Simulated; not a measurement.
# puckered SnS 3 layers, AB: dipole of the cell against applied field, fitted and tested on a withheld row

System: puckered SnS 3 layers, AB, 6 Sn and 6 S in the cell. Cell as run: a = 4.168, b = 4.037, c = 32.188 Å, angles 90.0, 90.0, 90.0°, 12 atoms. From the study “3-layer puckered SnS (AB) in a perpendicular field”.

Method: plane-wave DFT, PBE-D3(BJ), built-in PAW; response to a field along the normal, atoms held. The program's warnings: xc potential rough in thin density. Semilocal functionals give gaps that are too small, and excitons are not included. Spin-orbit coupling is left out, which matters for the bands of elements this heavy.

The table, with one value held back:

```tsv
applied field (V/Å)	dipole of the cell (e·Å)
-0.4	-0.594
-0.3	-0.446
-0.2	-0.297
-0.1	-0.149
-0.05	?
0	0.000
0.05	0.074
0.1	0.149
0.2	0.297
0.3	0.446
0.4	0.594
```

Q: Choose a law, fit it, and give the withheld dipole of the cell (applied field = -0.05 V/Å).

**Law.** In a weak field the induced dipole is proportional to the field, so the points should lie on a straight line whose intercept is the permanent dipole. In symbols, p = c0 + c1 F, with dipole of the cell in e·Å.

**Fit.** Least squares on 10 rows: the means are 0.005 for F and 0.0074 for the value; the sums about the means are Sxx = 0.60225 and Sxy = 0.89473. So c1 = Sxy/Sxx = 1.48565 and c0 = 0.0074 − c1 × 0.005 = -2.8227e-5.

```tsv
applied field (V/Å)	computed	fit	computed − fit
-0.4	-0.594	-0.5943	0.0003
-0.3	-0.446	-0.4457	-0.0003
-0.2	-0.297	-0.2972	0.0002
-0.1	-0.149	-0.1486	-0.0004
0	0.000	0.0000	0.0000
0.05	0.074	0.0743	-0.0003
0.1	0.149	0.1485	0.0005
0.2	0.297	0.2971	-0.0001
0.3	0.446	0.4457	0.0003
0.4	0.594	0.5942	-0.0002
```

The slope, 1.49 e Å²/V, is the response of the cell; times 14.40 eV Å it is a polarisability volume α of 21.4 Å³. Over the cell's area of 16.83 Å², 4πα/A = 16 Å, which in a slab model is d (1 − 1/ε).

**Prediction.** At applied field = -0.05 V/Å the law predicts -0.0743 e·Å. The computed value is -0.074 e·Å, within one unit of its last digit of the prediction. The row lies between fitted rows, so this is an interpolation. The miss is of the size of the rounding of the printed values.

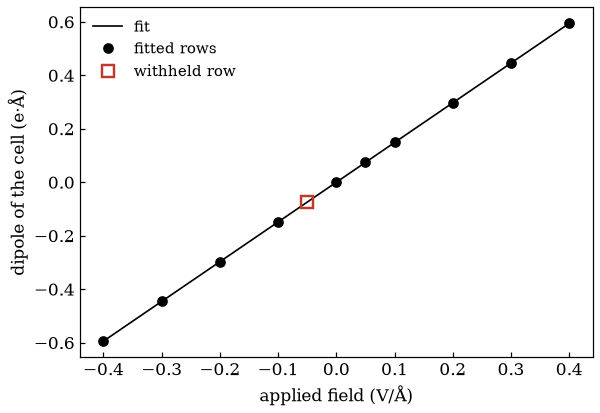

The rows, the fitted law and the withheld row.

Measured cost of this study's runs, whether or not they are used above (PBE-D3(BJ), SnS, 12 atoms, k-mesh 10×12×1, cutoff 420 eV), all on 4 threads of AMD EPYC 7R43 (Zen 3), shared host:

| run | runs | wall time |
| --- | --- | --- |
| SCF, bands and DOS | 1 | 85 s |
| SCF and bands | 10 | 89 to 91 s each |

[Logs are printed without paths, hosts, clocks, repeated set-up lines and the standing remarks that a program may print on its own settings, such as how far it seeks lower states.]

[Hosts, paths, dates, database ids (printed as entryN), source tags and the programs' standing remarks are cut or masked in the printed files.]

[Maps of the electrostatic potential energy from the program leave out the sawtooth potential of an applied field or a dipole correction, so their vacuum need not be flat; planar profiles and work functions include it.]
